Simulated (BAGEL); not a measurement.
# CH4GaNO (SMILES [NH2][GaH][CH]=O): RI-MP2/cc-pVDZ (density fitting with qzvpp-jkfit)

What is the energy change on altering one bond length of CH4GaNO at RI-MP2/cc-pVDZ (density fitting with qzvpp-jkfit)? 

The calculation is run with BAGEL 1.2.2.

7 further runs of the same task are left out: 4 that didn't finish, 3 set aside as unsound or not needed.

**1. The structure to begin with**

The species is CH4GaNO (8 atoms), meant as a singlet with charge 0. SMILES: `[NH2][GaH][CH]=O`. Geometry: a GFN2-xTB relaxation, a rough one for these elements and not checked as a minimum. This is one conformer, not always the lowest.

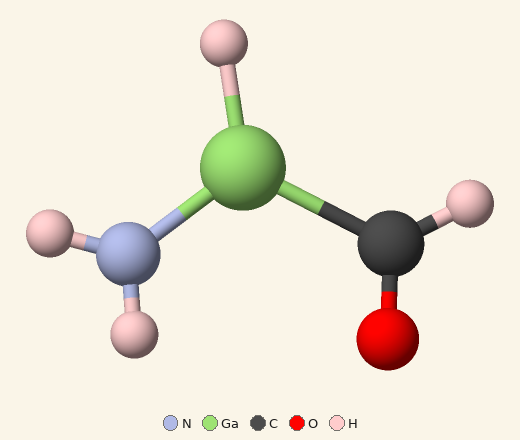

Viewed from a chosen angle; nitrogen light blue, gallium green, carbon dark grey, oxygen red, hydrogen pink.

**2. The energy at RI-MP2/cc-pVDZ (density fitting with qzvpp-jkfit)**

The input, mp2.json:

```json
{ "bagel" : [

{
  "title" : "molecule",
  "basis" : "cc-pvdz.json",
  "df_basis" : "qzvpp-jkfit",
  "angstrom" : true,
  "geometry" : [
    { "atom" : "N", "xyz" : [      -0.714580,       1.331450,      -0.545830 ] },
    { "atom" : "Ga", "xyz" : [       0.687450,       0.334870,       0.011680 ] },
    { "atom" : "C", "xyz" : [       0.233970,      -1.623620,       0.557810 ] },
    { "atom" : "O", "xyz" : [      -0.927130,      -1.926780,       0.463820 ] },
    { "atom" : "H", "xyz" : [      -1.662100,       0.972600,      -0.601100 ] },
    { "atom" : "H", "xyz" : [      -0.710080,       2.298430,      -0.848980 ] },
    { "atom" : "H", "xyz" : [       2.125620,       0.995190,       0.044820 ] },
    { "atom" : "H", "xyz" : [       0.966850,      -2.382140,       0.917780 ] }
  ]
},

{
  "title" : "hf"
},

{
  "title" : "mp2",
  "ncore" : 12
}

]}
```

The basis set cc-pVDZ is read from a file made from the Basis Set Exchange's data (not shown).

Command:

```bash
$ BAGEL_NUM_THREADS=1 BAGEL mp2.json > mp2.out
```

What it wrote:

```text
* using 1 threads per process

  ===============================================================
  ===============================================================

  *** Geometry ***

  { "atom" : "N", "xyz" : [     -1.350360,      2.516076,     -1.031469 ] },
  { "atom" : "Ga", "xyz" : [      1.299092,      0.632813,      0.022072 ] },
  { "atom" : "C", "xyz" : [      0.442139,     -3.068197,      1.054108 ] },
  { "atom" : "O", "xyz" : [     -1.752022,     -3.641087,      0.876493 ] },
  { "atom" : "H", "xyz" : [     -3.140914,      1.837948,     -1.135914 ] },
  { "atom" : "H", "xyz" : [     -1.341857,      4.343403,     -1.604340 ] },
  { "atom" : "H", "xyz" : [      4.016840,      1.880637,      0.084698 ] },
  { "atom" : "H", "xyz" : [      1.827082,     -4.501592,      1.734353 ] },

  Number of auxiliary basis functions:      567

  Since a DF basis is specified, we compute 2- and 3-index integrals:
    o Being stored without compression. Storage requirement is 0.036 GB

  Number of basis functions:       89
  Number of electrons      :       56

    * METHOD: MOLECULE                             0.33

  *** RHF ***

  === Nuclear Repulsion ===
   244.2029083778

      * DIIS with orbital gradients will be used.

  === RHF iteration (cc-pvdz.json) ===
      0      -2092.38015391          0.02008423           0.12
      1      -2092.53515508          0.01724211           0.12
      2      -2092.71307523          0.00172673           0.12
      3      -2092.71573984          0.00086210           0.12
      4      -2092.71634232          0.00025139           0.12
      5      -2092.71642499          0.00009233           0.12
      6      -2092.71644212          0.00004755           0.12
      7      -2092.71644596          0.00001217           0.12
      8      -2092.71644610          0.00000579           0.12
      9      -2092.71644613          0.00000175           0.12
     10      -2092.71644614          0.00000082           0.12
     11      -2092.71644614          0.00000022           0.12
     12      -2092.71644614          0.00000007           0.12
     13      -2092.71644614          0.00000003           0.12
     14      -2092.71644614          0.00000001           0.12
     15      -2092.71644614          0.00000001           0.12
    * SCF iteration converged.

    * Permanent dipole moment:
           (   -0.547708,    -0.511679,     0.075532) a.u.

    * METHOD: HF                                   2.17

  *** RHF ***

  === Nuclear Repulsion ===
   244.2029083778

      * DIIS with orbital gradients will be used.

  === RHF iteration (cc-pvdz.json) ===
      0      -2092.71644614          0.00000000           0.12
    * SCF iteration converged.

    * Permanent dipole moment:
           (   -0.547707,    -0.511680,     0.075532) a.u.

  === DF-MP2 calculation ===

    * freezing 12 orbitals
    * 3-index integral transformation done
    * assembly done

      MP2 correlation energy:   -0.5681062875      0.07

      MP2 total energy:       -2093.2845524235

    * METHOD: MP2                                  0.32

  ===============================================================
```

Wall time 3 s (1 thread of Arm Neoverse V2, shared host); peak memory 0.15 GiB.

**3. The distorted shape**

The input, input.json:

```json
{ "bagel": [

{
  "title": "molecule",
  "basis": "cc-pvdz.json",
  "df_basis": "qzvpp-jkfit",
  "angstrom": true,
  "geometry": [
    { "atom": "N", "xyz": [      -1.415566,       1.829719,      -0.824573 ] },
    { "atom": "Ga", "xyz": [       0.687450,       0.334870,       0.011680 ] },
    { "atom": "C", "xyz": [       0.233970,      -1.623620,       0.557810 ] },
    { "atom": "O", "xyz": [      -0.927130,      -1.926780,       0.463820 ] },
    { "atom": "H", "xyz": [      -2.363086,       1.470869,      -0.879843 ] },
    { "atom": "H", "xyz": [      -1.411066,       2.796699,      -1.127723 ] },
    { "atom": "H", "xyz": [       2.125620,       0.995190,       0.044820 ] },
    { "atom": "H", "xyz": [       0.966850,      -2.382140,       0.917780 ] }
  ]
},

{ "title": "hf" },

{ "title": "mp2", "ncore": 12 }

]}
```

The basis set cc-pVDZ is read from a file made from the Basis Set Exchange's data (not shown).

Command:

```bash
$ BAGEL_NUM_THREADS=1 BAGEL input.json > input.out
```

What it wrote:

```text
* using 1 threads per process

  ===============================================================
  ===============================================================

  *** Geometry ***

  { "atom" : "N", "xyz" : [     -2.675032,      3.457668,     -1.558217 ] },
  { "atom" : "Ga", "xyz" : [      1.299092,      0.632813,      0.022072 ] },
  { "atom" : "C", "xyz" : [      0.442139,     -3.068197,      1.054108 ] },
  { "atom" : "O", "xyz" : [     -1.752022,     -3.641087,      0.876493 ] },
  { "atom" : "H", "xyz" : [     -4.465585,      2.779540,     -1.662662 ] },
  { "atom" : "H", "xyz" : [     -2.666528,      5.284995,     -2.131088 ] },
  { "atom" : "H", "xyz" : [      4.016840,      1.880637,      0.084698 ] },
  { "atom" : "H", "xyz" : [      1.827082,     -4.501592,      1.734353 ] },

  Number of auxiliary basis functions:      567

  Since a DF basis is specified, we compute 2- and 3-index integrals:
    o Being stored without compression. Storage requirement is 0.036 GB

  Number of basis functions:       89
  Number of electrons      :       56

    * METHOD: MOLECULE                             0.32

  *** RHF ***

  === Nuclear Repulsion ===
   216.0182954783

      * DIIS with orbital gradients will be used.

  === RHF iteration (cc-pvdz.json) ===
      0      -2092.15192692          0.02236973           0.12
      1      -2091.60398136          0.04098210           0.11
      2      -2092.56147745          0.00453442           0.11
      3      -2092.57745774          0.00227578           0.11
      4      -2092.58256026          0.00073422           0.11
      5      -2092.58381153          0.00036669           0.12
      6      -2092.58428204          0.00017928           0.11
      7      -2092.58441128          0.00004714           0.12
      8      -2092.58441565          0.00002730           0.12
      9      -2092.58441674          0.00001480           0.11
     10      -2092.58441713          0.00000734           0.12
     11      -2092.58441721          0.00000287           0.12
     12      -2092.58441722          0.00000103           0.12
     13      -2092.58441722          0.00000048           0.11
     14      -2092.58441722          0.00000023           0.12
     15      -2092.58441722          0.00000015           0.11
     16      -2092.58441722          0.00000009           0.11
     17      -2092.58441722          0.00000005           0.11
     18      -2092.58441722          0.00000002           0.11
     19      -2092.58441722          0.00000001           0.11
    * SCF iteration converged.

    * Permanent dipole moment:
           (   -1.731080,     0.547971,    -0.465286) a.u.

    * METHOD: HF                                   2.55

  *** RHF ***

  === Nuclear Repulsion ===
   216.0182954783

      * DIIS with orbital gradients will be used.

  === RHF iteration (cc-pvdz.json) ===
      0      -2092.58441722          0.00000001           0.11
    * SCF iteration converged.

    * Permanent dipole moment:
           (   -1.731080,     0.547971,    -0.465286) a.u.

  === DF-MP2 calculation ===

    * freezing 12 orbitals
    * 3-index integral transformation done
    * assembly done

      MP2 correlation energy:   -0.5760825516      0.07

      MP2 total energy:       -2093.1604997765

    * METHOD: MP2                                  0.31

  ===============================================================
```

It took 3.6 s on 1 thread of Arm Neoverse V2, shared host; peak memory 0.15 GiB.

**4. Outcome**

At RI-MP2/cc-pVDZ (density fitting with qzvpp-jkfit), 12 core orbitals frozen:

| quantity | value |
| --- | --- |
| first shape: total energy | -2093.28455 Eh |
| first shape: correlation energy (12 core orbitals frozen) | -568.1 mEh |
| distorted shape: total energy | -2093.16050 Eh |
| distorted shape: correlation energy (12 core orbitals frozen) | -576.1 mEh |
| energy change with the N1–Ga2 bond stretched from 1.808 to 2.712 Å | 3.376 eV |

What this shows: With the N1–Ga2 bond stretched from 1.808 to 2.712 Å the energy rises by 3.38 eV (78 kcal/mol). The first shape isn't relaxed at this level, so the change isn't measured from a minimum.
